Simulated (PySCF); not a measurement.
C₄H₁₀N₂Si

The calculation's input:

```
{"job": {"kind": "nmr", "xc": "PBE0", "basis": "pcSseg-1"}, "charge": 0, "multiplicity": 1}
C     -1.635911    -0.920402    -0.724122
C     -1.026143    -0.632924     0.650732
N     -0.727449     0.757827     0.930657
C      0.275207     1.379007     0.079984
Si     2.006606     0.610975     0.328418
C      2.106986    -0.948897    -0.700621
N      2.154055    -1.899492    -1.339231
H     -1.908515    -1.969725    -0.793258
H     -2.530420    -0.317701    -0.877675
H     -0.925371    -0.705005    -1.518873
H     -0.099103    -1.204677     0.760136
H     -1.719262    -0.965027     1.429713
H     -1.587866     1.297479     0.891893
H      0.328160     2.430709     0.375406
H      0.002059     1.372307    -0.988217
H      2.247996     0.230940     1.718372
H      3.031972     1.496637    -0.233224
```

Launched as:

```sh
OMP_NUM_THREADS=1 python probes_run.py task.json out
```

Geometry: GFN2-xTB.

Method: PySCF, PBE0/pcSseg-1, SCF density, gas phase, non-relativistic.

### What will maps of the electron density and electron localisation function show?

C–C (1.53 Å): ρ at the midpoint is about 1.6 e/Å³; the ELF peaks at about 0.95 between the atoms (a covalent bond).
C–H (1.09 Å): ρ at the midpoint is about 2 e/Å³; the ELF climbs to about 1 towards the hydrogen, as it does in any bond to H; a covalent bond by its length.
Si–H (1.47 Å): ρ at the midpoint is about 0.82 e/Å³; the ELF climbs to about 1 towards the hydrogen.

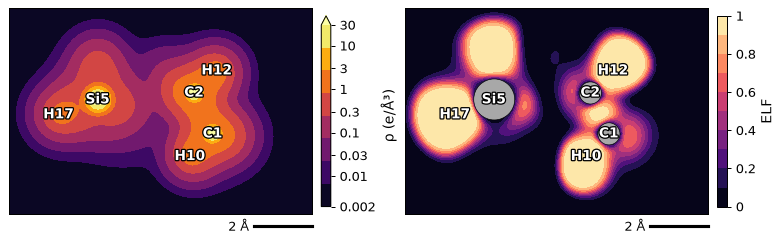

Computed electron density and electron localisation function on the plane of atoms C1, C2 and H12, in this order. Grey discs cover the atomic cores in the ELF map. 

The PBE0/pcSseg-1 NMR shielding run behind this (17 atoms in its input) took 55 s on one thread of Arm Neoverse N1, with a peak memory of 0.8 GiB. The host was shared, so the time is rough.
